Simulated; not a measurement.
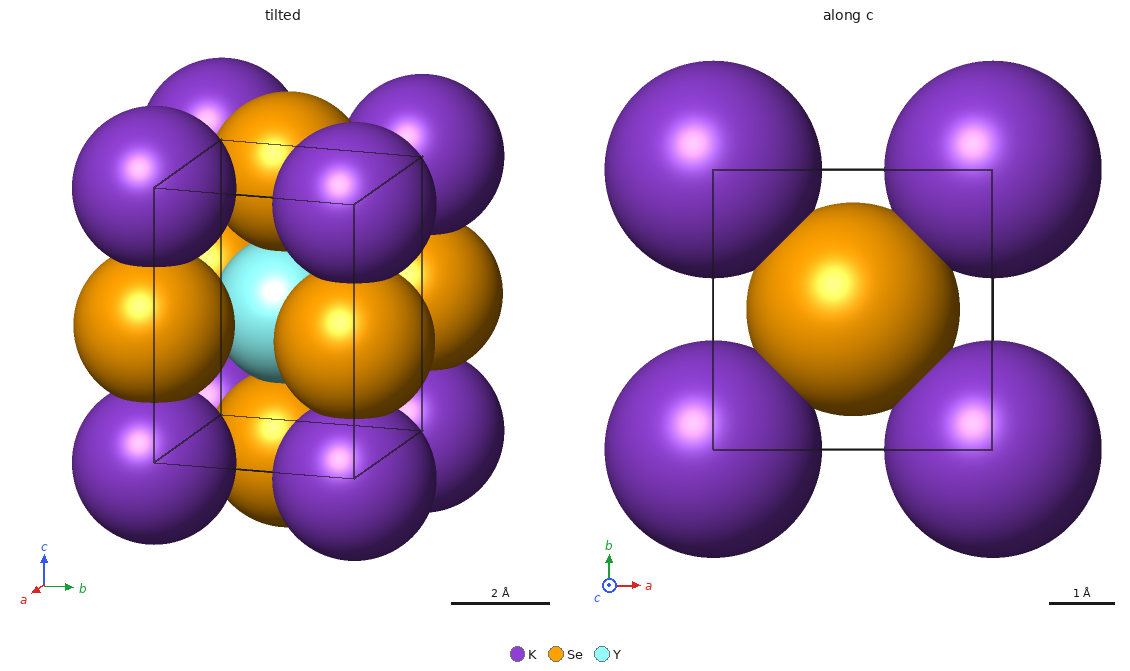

The figure gives a space-filling picture of the atoms, viewed slightly off an axis and along the c axis. The parallelepiped is the conventional unit cell.

KYSe₂, space group P4/mmm (No. 123), a = 4.320 Å, b = 4.320 Å, c = 5.778 Å, α = 90.00°, β = 90.00°, γ = 90.00°. The model was built from a structure type filled with these elements by a generator (whether the compound takes this form wasn't checked). The cell was then strained or its atoms displaced on purpose. The program was used for an electronic-structure calculation on it.

This one geometry was computed with an electronic-structure code (DFT, plane waves, PAW) at three levels of theory: r2SCAN, PBE and HSE06. It was relaxed with r2SCAN and then strained.

How does the band gap change with the level of theory?

Answer. PBE: a gap of 0.28 eV, direct; r2SCAN: a gap of 0.59 eV, direct; HSE06: a gap of 1.04 eV, direct.

Collect the results in a table.

Answer.
| level | cutoff (eV) | k-mesh of the run's cell | gap (eV) | pressure (GPa) |
| --- | --- | --- | --- | --- |
| r2SCAN | 500 | 6×6×4 | 0.59 | 1.1 |
| PBE | 420 | 6×6×4 | 0.28 | 1.6 |
| HSE06 | 420 | 4×4×4 | 1.04 | 0.9 |

Gaps are taken on the k-mesh, the band path or extra points of each run.

Wall time of the runs with 4 atoms in the input: PBE single point, 2 s; r2SCAN single point, 5.8 s; HSE06 single point, 63 s. They ran on 4 threads (processor not recorded). Launch command: `dft run input.yaml --threads 4 --pin off --max-ram 3686MiB --backend cpu --events-out ev --progress --plain --runs-dir out`. This isn't a like-for-like benchmark. The program was a development build.
